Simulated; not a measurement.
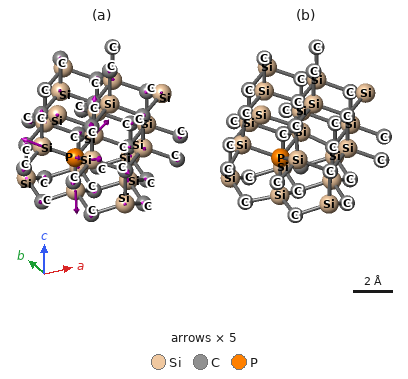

The structure of a defect cell of composition Si₄₈C₄₇P (cell charge −1) before (left) and after (right) a relaxation, at one scale. The purple arrows give the displacements, 5 times their true length.

Style: ball-and-stick. Shown: the atoms within 5.0 Å of the atom that moves most (axes of the cell of the calculation (origin shifted)), from a free direction.

Theory: DFT, PBEsol, PAW, plane waves. Set-up: plane-wave cutoff 420 eV; k-point mesh 1 × 1 × 1; mesh shifted by (0.25, 0.25, 0.25); no spin polarisation; atoms relaxed in a fixed cell; force threshold 0.03 eV/Å; at most 80 steps.

Describe what moved and what it gained.

After 5 geometry steps the energy has fallen by 5.794 eV per cell of the calculation. Largest force component: 9.3 eV/Å at the start, 0.021 eV/Å at the end. The largest move is that of a Si atom, 0.29 Å roughly along [3 1 1]. By element the largest moves are Si 0.29 Å, C 0.09 Å, P 0.08 Å. The cell stays as it was. Near-neighbour distances that change, for instance: Si–Si 3.089 → 3.548 Å, Si–Si 3.057 → 3.508 Å, Si–Si 3.084 → 3.530 Å, P–Si 1.846 → 2.161 Å. Bond angles that change, for instance: Si–C–Si 111.4° → 101.0°, C–Si–P 111.2° → 101.5°, C–Si–P 110.4° → 101.2°.

Limits of the set-up: the cell is charged, on a uniform background, and energies carry no finite-size correction.

Time and hardware: the PBEsol relaxation behind this (96 atoms in its input) took 4.1 s of wall time on one NVIDIA GB200 GPU, with 8 threads of Arm Neoverse V2. Command: `dft run in.yaml --threads 8 --pin off --max-ram 118750MiB --runs-dir r --events-out ev --progress --plain --backend cuda --devices 0, --max-vram 170GiB`. The host was shared, so the time is rough. The program was a development build.
